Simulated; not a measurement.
## Molecular dynamics of HfNH4ClO2 (part 1 of 2)

System: HfNH4ClO2.
Method: RKS LDA/def2-SVP.

One setting was made poor on purpose. It belongs to a series of runs on one base structure; here: dynamics from the start. Figures and captions count atoms from 1; the log counts them from 0 in places.

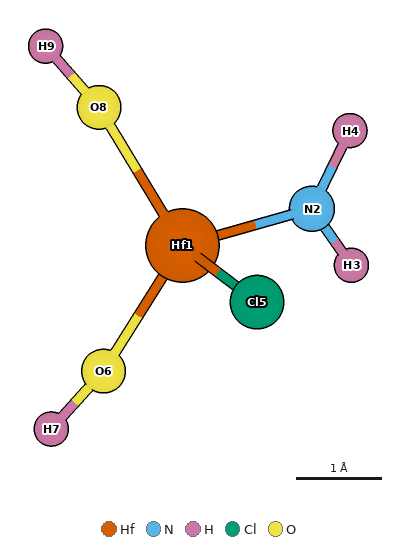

Fig. 1: The starting structure (ball-and-stick view, seen at a tilt; atoms are numbered from 1 in the order of the input). Sticks mark near contacts.

## Input file
```yaml
crystal:
  periodic: [false, false, false]
  atoms:
    - { symbol: Hf, position_ang: [-0.124442, -0.077755, 0.113207] }
    - { symbol: "N", position_ang: [-0.007415, 0.122418, 2.115665] }
    - { symbol: H, position_ang: [-0.115546, 1.001206, 2.63738] }
    - { symbol: H, position_ang: [0.183984, -0.637128, 2.781089] }
    - { symbol: Cl, position_ang: [2.033204, 0.205832, -0.825886] }
    - { symbol: O, position_ang: [-1.258367, 1.334711, -0.499699] }
    - { symbol: H, position_ang: [-1.868886, 1.93534, -0.948676] }
    - { symbol: O, position_ang: [-0.708712, -1.869155, -0.211178] }
    - { symbol: H, position_ang: [-1.06982, -2.71187, -0.518301] }
basis:
  gaussian: { orbitals: def2-SVP }
hamiltonian:
  xc: lda
md:
  timestep: 3.0
  n_steps: 40
  ensemble: nvt_nose_hoover
  temperature: 200.0
  initial_velocities: maxwell_boltzmann
  seed: 558810
  nose_hoover: { tau: 100.0, chain_length: 1 }
```

Hardware: 2 threads of AMD EPYC 7571, 12 GiB of memory available, shared host.

Command:
```bash
dft run input.yaml --threads 2 --pin off --max-ram 3072MiB --backend cpu --events-out ev --progress --plain --runs-dir out
```

## Log
```
Engine: dft, x86_64-unknown-linux-gnu
Functional definition: SPW92
  exchange = slater_x
  correlation = pw_c
1199 factors; their error is unknown
mean field evaluation 1: about -19371.7328 eV, gradient 1.0e2 eV
mean field evaluation 2: about -19213.2335 eV, gradient 2.7e2 eV
mean field evaluation 4: about -19390.7704 eV, gradient 2.4e1 eV
mean field evaluation 8: about -19392.0133 eV, gradient 2.1e-1 eV
mean field evaluation 16: about -19391.9341 eV, gradient 1.9e-3 eV
mean field -19391.93405011 eV, -712.6404320167 hartree, gradient 7.1e-6 eV, S^2 0.000000; 0 other end points of the search recorded, 0 dependent functions left out
the calculation of the forces begins
reference -19391.93412648 eV, -712.6404348230 hartree; 28, 28 occupied and 84, 84 virtual orbitals, 1199 factors
md step     0: t =     0.00 fs  T =   200.0 K  F+E_penalty+E_count = -19391.93405011 eV  E_kin = 0.180964 eV  conserved = -19391.75308611 eV  (29 SCF iters)
these checks for a lower state are left out or cut short: starts, cluster_reference, orbital_swaps, neighbouring_geometries, increment
1199 factors; their error is unknown
mean field -19391.73367777 eV, -712.6330684690 hartree, gradient 1.3e-5 eV, S^2 0.000000; 0 other end points of the search recorded, 0 dependent functions left out
[... from here on the field's lines of each further geometry are left out, up to the last ...]
md step     1: t =     3.00 fs  T =   251.8 K  F+E_penalty+E_count = -19391.73367777 eV  E_kin = 0.227839 eV  conserved = -19391.50582548 eV  (30 SCF iters)
md step     2: t =     6.00 fs  T =   244.8 K  F+E_penalty+E_count = -19390.63482927 eV  E_kin = 0.221524 eV  conserved = -19390.41318929 eV  (37 SCF iters)
md step     3: t =     9.00 fs  T =   353.8 K  F+E_penalty+E_count = -19390.37943565 eV  E_kin = 0.320139 eV  conserved = -19390.05890101 eV  (36 SCF iters)
md step     4: t =    12.00 fs  T =  1449.3 K  F+E_penalty+E_count = -19391.18459513 eV  E_kin = 1.311332 eV  conserved = -19389.86923268 eV  (39 SCF iters)
md step     5: t =    15.00 fs  T = 227358.6 K  F+E_penalty+E_count = -19367.56603174 eV  E_kin = 205.718569 eV  conserved = -19076.16746242 eV  (37 SCF iters)
md step     6: t =    18.00 fs  T = 161836.8 K  F+E_penalty+E_count = -19365.50588146 eV  E_kin = 146.433130 eV  conserved = -18413.13956150 eV  (70 SCF iters)
md step     7: t =    21.00 fs  T =  3359.4 K  F+E_penalty+E_count = -19380.03975756 eV  E_kin = 3.039676 eV  conserved = -18418.85363731 eV  (61 SCF iters)
md step     8: t =    24.00 fs  T =   369.8 K  F+E_penalty+E_count = -19383.09812438 eV  E_kin = 0.334626 eV  conserved = -18419.27682207 eV  (57 SCF iters)
md step     9: t =    27.00 fs  T =    89.2 K  F+E_penalty+E_count = -19383.63473246 eV  E_kin = 0.080715 eV  conserved = -18419.13210650 eV  (60 SCF iters)
md step    10: t =    30.00 fs  T =    35.6 K  F+E_penalty+E_count = -19384.12678208 eV  E_kin = 0.032209 eV  conserved = -18419.34645217 eV  (53 SCF iters)
md step    11: t =    33.00 fs  T =    18.2 K  F+E_penalty+E_count = -19383.96833392 eV  E_kin = 0.016477 eV  conserved = -18419.04502038 eV  (264 SCF iters)
md step    12: t =    36.00 fs  T =    11.4 K  F+E_penalty+E_count = -19384.42053929 eV  E_kin = 0.010340 eV  conserved = -18419.40714863 eV  (138 SCF iters)
md step    13: t =    39.00 fs  T =     7.8 K  F+E_penalty+E_count = -19384.27877167 eV  E_kin = 0.007059 eV  conserved = -18419.20384255 eV  (190 SCF iters)
md step    14: t =    42.00 fs  T =     6.8 K  F+E_penalty+E_count = -19384.50590330 eV  E_kin = 0.006128 eV  conserved = -18419.37737812 eV  (143 SCF iters)
md step    15: t =    45.00 fs  T =     4.9 K  F+E_penalty+E_count = -19384.25213712 eV  E_kin = 0.004430 eV  conserved = -18419.08501399 eV  (130 SCF iters)
md step    16: t =    48.00 fs  T =     4.1 K  F+E_penalty+E_count = -19384.60781985 eV  E_kin = 0.003721 eV  conserved = -18419.40822840 eV  (141 SCF iters)
md step    17: t =    51.00 fs  T =     3.0 K  F+E_penalty+E_count = -19384.41540568 eV  E_kin = 0.002732 eV  conserved = -18419.19205256 eV  (72 SCF iters)
md step    18: t =    54.00 fs  T =     2.7 K  F+E_penalty+E_count = -19384.62756078 eV  E_kin = 0.002431 eV  conserved = -18419.38301212 eV  (67 SCF iters)
md step    19: t =    57.00 fs  T =     2.0 K  F+E_penalty+E_count = -19384.35862407 eV  E_kin = 0.001806 eV  conserved = -18419.09838772 eV  (68 SCF iters)
md step    20: t =    60.00 fs  T =     1.9 K  F+E_penalty+E_count = -19384.68046192 eV  E_kin = 0.001695 eV  conserved = -18419.40546568 eV  (78 SCF iters)
md step    21: t =    63.00 fs  T =     1.4 K  F+E_penalty+E_count = -19384.46647974 eV  E_kin = 0.001278 eV  conserved = -18419.18039812 eV  (72 SCF iters)
md step    22: t =    66.00 fs  T =     1.4 K  F+E_penalty+E_count = -19384.68215935 eV  E_kin = 0.001260 eV  conserved = -18419.38511288 eV  (80 SCF iters)
md step    23: t =    69.00 fs  T =     1.1 K  F+E_penalty+E_count = -19384.41205153 eV  E_kin = 0.000952 eV  conserved = -18419.10676209 eV  (62 SCF iters)
md step    24: t =    72.00 fs  T =     1.1 K  F+E_penalty+E_count = -19384.71659222 eV  E_kin = 0.000983 eV  conserved = -18419.40275851 eV  (82 SCF iters)
md step    25: t =    75.00 fs  T =     0.8 K  F+E_penalty+E_count = -19384.49235481 eV  E_kin = 0.000748 eV  conserved = -18419.17206186 eV  (62 SCF iters)
md step    26: t =    78.00 fs  T =     0.9 K  F+E_penalty+E_count = -19384.71378195 eV  E_kin = 0.000798 eV  conserved = -18419.38656864 eV  (81 SCF iters)
md step    27: t =    81.00 fs  T =     0.7 K  F+E_penalty+E_count = -19384.44634726 eV  E_kin = 0.000605 eV  conserved = -18419.11391729 eV  (76 SCF iters)
md step    28: t =    84.00 fs  T =     0.7 K  F+E_penalty+E_count = -19384.73901633 eV  E_kin = 0.000670 eV  conserved = -18419.40078392 eV  (79 SCF iters)
md step    29: t =    87.00 fs  T =     0.6 K  F+E_penalty+E_count = -19384.50944241 eV  E_kin = 0.000505 eV  conserved = -18419.16686458 eV  (73 SCF iters)
md step    30: t =    90.00 fs  T =     0.6 K  F+E_penalty+E_count = -19384.73553549 eV  E_kin = 0.000568 eV  conserved = -18419.38804862 eV  (76 SCF iters)
md step    31: t =    93.00 fs  T =     0.5 K  F+E_penalty+E_count = -19384.47261726 eV  E_kin = 0.000429 eV  conserved = -18419.12144587 eV  (74 SCF iters)
md step    32: t =    96.00 fs  T =     0.6 K  F+E_penalty+E_count = -19384.75496727 eV  E_kin = 0.000498 eV  conserved = -18419.39949376 eV  (73 SCF iters)
md step    33: t =    99.00 fs  T =     0.4 K  F+E_penalty+E_count = -19384.52300070 eV  E_kin = 0.000372 eV  conserved = -18419.16433867 eV  (74 SCF iters)
md step    34: t =   102.00 fs  T =     0.5 K  F+E_penalty+E_count = -19384.75208214 eV  E_kin = 0.000432 eV  conserved = -18419.38969387 eV  (64 SCF iters)
md step    35: t =   105.00 fs  T =     0.4 K  F+E_penalty+E_count = -19384.49478270 eV  E_kin = 0.000328 eV  conserved = -18419.12958967 eV  (73 SCF iters)
md step    36: t =   108.00 fs  T =     0.4 K  F+E_penalty+E_count = -19384.76726958 eV  E_kin = 0.000391 eV  conserved = -18419.39871304 eV  (62 SCF iters)
md step    37: t =   111.00 fs  T =     0.3 K  F+E_penalty+E_count = -19384.53456679 eV  E_kin = 0.000293 eV  conserved = -18419.16350934 eV  (74 SCF iters)
md step    38: t =   114.00 fs  T =     0.4 K  F+E_penalty+E_count = -19384.76543863 eV  E_kin = 0.000346 eV  conserved = -18419.39141036 eV  (69 SCF iters)
md step    39: t =   117.00 fs  T =     0.3 K  F+E_penalty+E_count = -19384.51402936 eV  E_kin = 0.000265 eV  conserved = -18419.13774075 eV  (73 SCF iters)
the calculation of the forces begins
reference -19384.77741656 eV, -712.3774305844 hartree; 28, 28 occupied and 84, 84 virtual orbitals, 1199 factors
1199 factors; their error is unknown
mean field evaluation 704: about -19384.8564 eV, gradient 1.3e-4 eV
mean field evaluation 736: about -19384.6693 eV, gradient 1.5e0 eV
mean field evaluation 768: about -19383.9483 eV, gradient 1.4e1 eV
mean field evaluation 800: about -19384.1992 eV, gradient 8.5e0 eV
mean field evaluation 832: about -19384.7773 eV, gradient 2.2e-4 eV
mean field -19384.77732506 eV, -712.3774272218 hartree, gradient 4.6e-6 eV, S^2 0.000000; 9 other end points of the search recorded, 0 dependent functions left out
the calculation of the forces begins
reference -19384.77741656 eV, -712.3774305844 hartree; 28, 28 occupied and 84, 84 virtual orbitals, 1199 factors
md step    40: t =   120.00 fs  T =     0.4 K  F+E_penalty+E_count = -19384.77732506 eV  E_kin = 0.000319 eV  conserved = -18419.39830203 eV  (582 SCF iters)
```

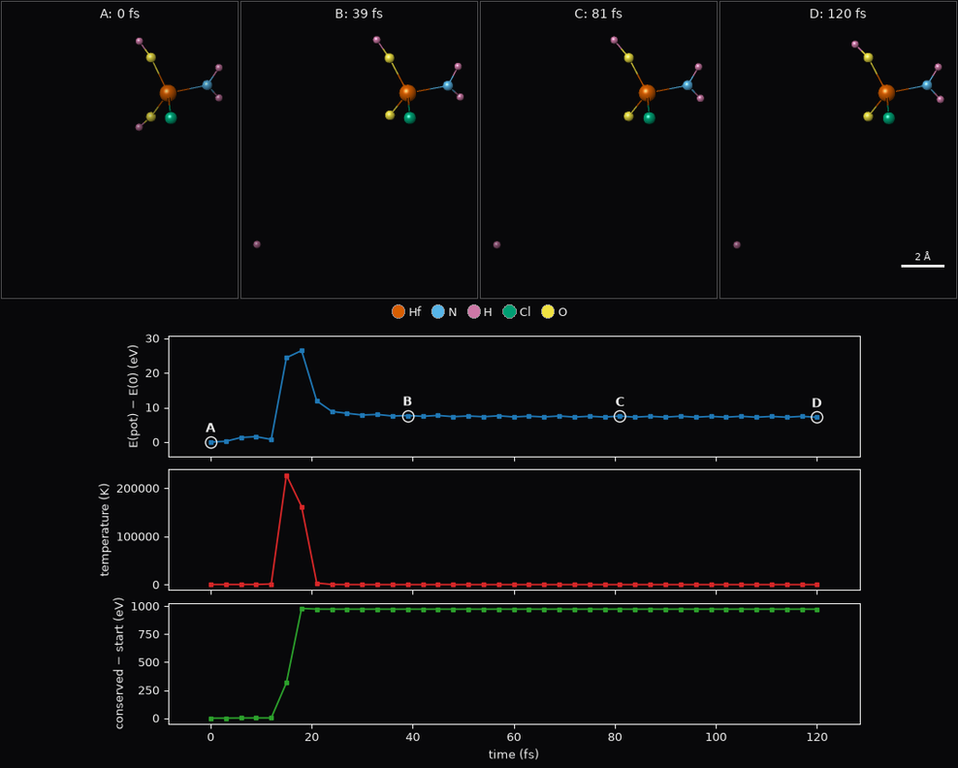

Fig. 2: Frames of the molecular dynamics (ball-and-stick, seen at a tilt) above the curves, on which the letters mark them. The trajectory kept here has 41 frames over 120 fs. The temperature starts at 200 K, ranges from 0 to 227359 K and averages 1 K over the second half. The potential energy ends 7.157 eV above its first value. The conserved quantity stays within 980 eV. After an unweighted best fit of the last frame on the first, the root-mean-square displacement is 3.99 Å, and H7 has moved furthest (11.25 Å).

```
Total energy: -19384.77741656 eV, -712.3774305844 hartree
Atom 0 at    -0.091274    -0.107265     0.136598 Å, force     0.264860    -0.415370    -0.294268 eV/Å
Atom 1 at    -0.006183     0.124874     2.221093 Å, force    -0.174729     0.431396    -0.028456 eV/Å
Atom 2 at     0.075841     1.016372     2.744524 Å, force     0.073588    -0.180929    -0.153561 eV/Å
Atom 3 at     0.099220    -0.649006     2.885469 Å, force    -0.023888    -0.186207     0.206002 eV/Å
Atom 4 at     2.063124     0.169967    -0.837762 Å, force     0.087690     0.099306     0.017454 eV/Å
Atom 5 at    -1.134524     1.247045    -0.568568 Å, force    -0.185367     0.101622     0.119788 eV/Å
Atom 6 at   -11.023733    10.156425    -4.232549 Å, force     0.000509    -0.000365     0.000024 eV/Å
Atom 7 at    -0.699402    -1.899835    -0.265793 Å, force     1.974631     3.700528     2.263385 eV/Å
Atom 8 at    -1.077420    -2.605380    -0.675109 Å, force    -2.017293    -3.549981    -2.130368 eV/Å
Dipole moment:    -0.675569     0.067797     0.566208 e Å
```

## Trajectory as extended XYZ (Å, eV, eV/Å), 23 of the 41 frames kept, from step=0 to step=40
```
9
Properties=species:S:1:pos:R:3:forces:R:3 step=0 time_fs=0.0 energy=-19391.93405 temperature=200.0
Hf   -0.1244   -0.0778    0.1132   -0.0091  -0.0019  -0.0076
N    -0.0074    0.1224    2.1157   -0.0013   0.0002   0.0058
H    -0.1155    1.0012    2.6374    0.0032   0.0024  -0.0007
H     0.1840   -0.6371    2.7811    0.0007   0.0004   0.0000
Cl    2.0332    0.2058   -0.8259    0.0035   0.0004   0.0018
O    -1.2584    1.3347   -0.4997   -0.0013   0.0005  -0.0010
H    -1.8689    1.9353   -0.9487    0.0022  -0.0007   0.0029
O    -0.7087   -1.8692   -0.2112    0.0006  -0.0034  -0.0012
H    -1.0698   -2.7119   -0.5183    0.0014   0.0021   0.0001
9
Properties=species:S:1:pos:R:3:forces:R:3 step=2 time_fs=6.0 energy=-19390.63483 temperature=244.8
Hf   -0.1274   -0.0726    0.1142    0.6076   0.0020   0.6196
N     0.0113    0.1264    2.1414   -0.1144  -0.6963   2.2502
H    -0.1634    1.0486    2.7054    0.4336  -2.1226  -0.9790
H     0.1482   -0.7665    2.8267   -0.3970   2.7534  -1.7555
Cl    2.0412    0.1905   -0.8299   -0.1038   0.0228   0.0324
O    -1.2705    1.3059   -0.5134    3.4359  -3.2407   2.0003
H    -1.8610    1.8758   -0.8483   -3.7375   3.6175  -2.1546
O    -0.6938   -1.8463   -0.2308   -1.8751  -5.4949  -1.7550
H    -1.0598   -2.9102   -0.5984    1.7508   5.1588   1.7416
9
Properties=species:S:1:pos:R:3:forces:R:3 step=4 time_fs=12.0 energy=-19391.18459 temperature=1449.3
Hf   -0.1291   -0.0678    0.1165    0.8942  -0.5447   0.8628
N     0.0267    0.1220    2.1618   -0.5146   1.2649  -0.5632
H    -0.1749    0.9640    2.7607    0.2303  -0.7062  -0.6763
H     0.0930   -0.6707    2.7853    0.1479  -0.6816   0.4642
Cl    2.0481    0.1754   -0.8336   -0.2435   0.0354   0.0862
O    -1.2785    1.2755   -0.5227   -3.6828   3.6689  -1.6819
H    -2.0394    1.9964   -0.8785    3.2042  -3.0521   1.4443
O    -0.6897   -1.8562   -0.2595    1.7243   6.3287   2.2263
H    -0.9069   -2.6565   -0.5322   -1.7601  -6.3134  -2.1624
9
Properties=species:S:1:pos:R:3:forces:R:3 step=5 time_fs=15.0 energy=-19367.56603 temperature=227358.6
Hf   -0.1293   -0.0658    0.1182    0.5552   0.5439   0.5200
N     0.0309    0.1268    2.1597   -0.1396  -2.2608   1.1450
H    -0.1729    0.9267    2.7731    0.0582   0.1601  -0.1529
H     0.0881   -0.7403    2.8528   -0.0574   1.9757  -1.7705
Cl    2.0507    0.1680   -0.8351   -0.3010   0.0446   0.1213
O    -1.3155    1.2934   -0.5430  122.5372 -112.1984  47.1200
H    -1.6714    1.6190   -0.6789  -122.4708 112.1375 -47.0220
O    -0.6768   -1.8220   -0.2598   -1.5783  -6.0220  -1.8271
H    -1.0090   -3.1546   -0.7139    1.3963   5.6194   1.8662
9
Properties=species:S:1:pos:R:3:forces:R:3 step=7 time_fs=21.0 energy=-19380.03976 temperature=3359.4
Hf   -0.1136   -0.0832    0.1297   19.5491 -22.8972  11.9610
N     0.0305    0.1256    2.1635   -0.3765  -1.1187   3.0577
H    -0.1602    0.9379    2.7805    0.2076  -0.1503  -0.0778
H     0.0884   -0.7427    2.8320   -0.0569   1.7015  -1.3364
Cl    2.0522    0.1638   -0.8362    0.5423   0.1884  -0.2104
O    -0.9133    0.9761   -0.4413  -18.8222  24.1040 -12.8824
H   -10.8676   10.0136   -4.1729    0.0002  -0.0001   0.0000
O    -0.6842   -1.8548   -0.2769   -1.0237  -2.4202  -0.6372
H    -0.9061   -2.7560   -0.5931   -0.0199   0.5926   0.1257
```

Cost: the LDA/def2-SVP dynamics run behind this (9 atoms in its input) took 4.2 min on 2 threads of AMD EPYC 7571. The machine was shared, and the program was a development build.
